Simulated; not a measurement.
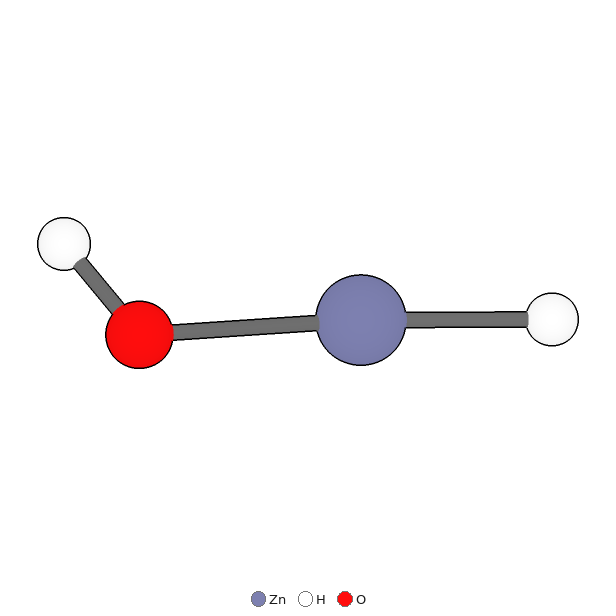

Every bond is drawn as one stick, whatever its order.

Which formula does it have?

H₂OZn, 4 atoms: 2 hydrogen, 1 oxygen and 1 zinc.

How many bonds of each kind are drawn?

1 Zn–H, 1 O–Zn, 1 O–H. Sticks follow a distance rule.

More results for the same structure follow; atom numbers are the same in all pictures, views and colours differ. Computed geometry: PBE0-D4/def2-TZVP optimisation.

## Shape

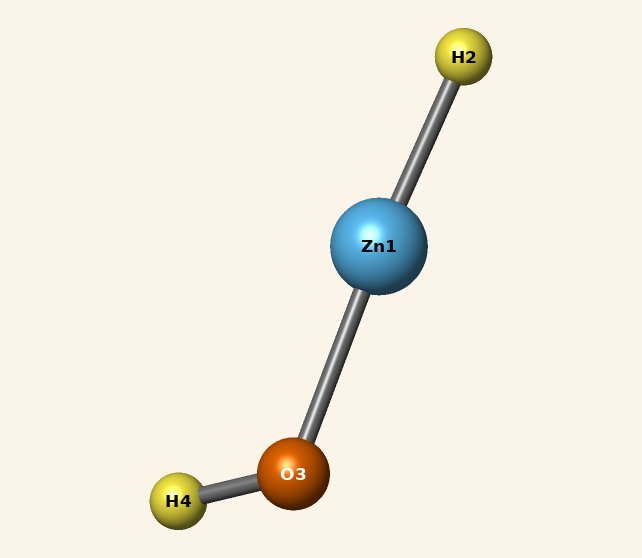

Atoms carry their numbers in the input.

Describe the coordination of atom 3.

O3 has 2 neighbours (Zn1 at 1.77, H4 at 0.96 Å); the arrangement is bent.

Describe the coordination of atom 1.

Zn1 has 2 neighbours (H2 at 1.51, O3 at 1.77 Å); the arrangement is linear.

## Electronic properties

Properties computed with RKS PBE0-D4/def2-TZVPP.

Give the HOMO–LUMO gap at this level.

7.79 eV.

Give the HOMO energy (Kohn–Sham orbital) at this level.

−8.20 eV.

## Dipole moment

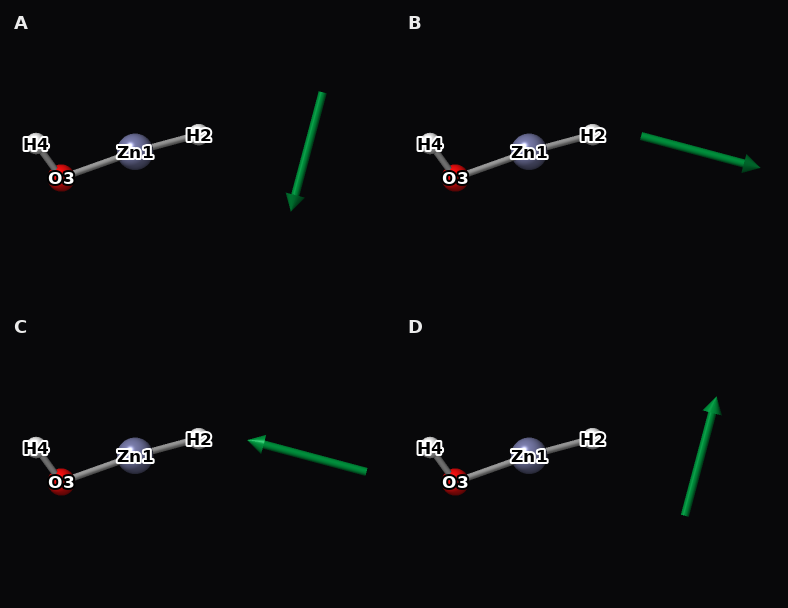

The same molecule four times, each with an arrow. Method: RKS PBE0-D4/def2-TZVP.

Which arrow points along the dipole moment, from the negative to the positive end?

D. The dipole moment is 1.52 D; it points from the side of O3 to the side of H2 (the outermost atoms at the two ends).

## Vibrations

Harmonic vibrations computed with RKS PBE0-D4/def2-TZVP at a stationary point of the same level.

List the wavenumbers.

6 modes: 471, 489, 666, 723, 1985, 3924 cm⁻¹.

Wall-clock times with 4 atoms in the input: PBE0-D4/def2-TZVPP, 1.4 s; PBE0-D4/def2-TZVP relaxation, 8.5 s; PBE0-D4/def2-TZVP vibrational analysis, 17 s. They ran on 4 threads of Intel Xeon at 2.5 GHz. Launch command: `dft run in.yaml --threads 4 --pin off --events-out ev --progress --plain --max-ram 9574MiB`. Each time covers all that its run computed. The hosts were shared with other jobs. The program was a development build.
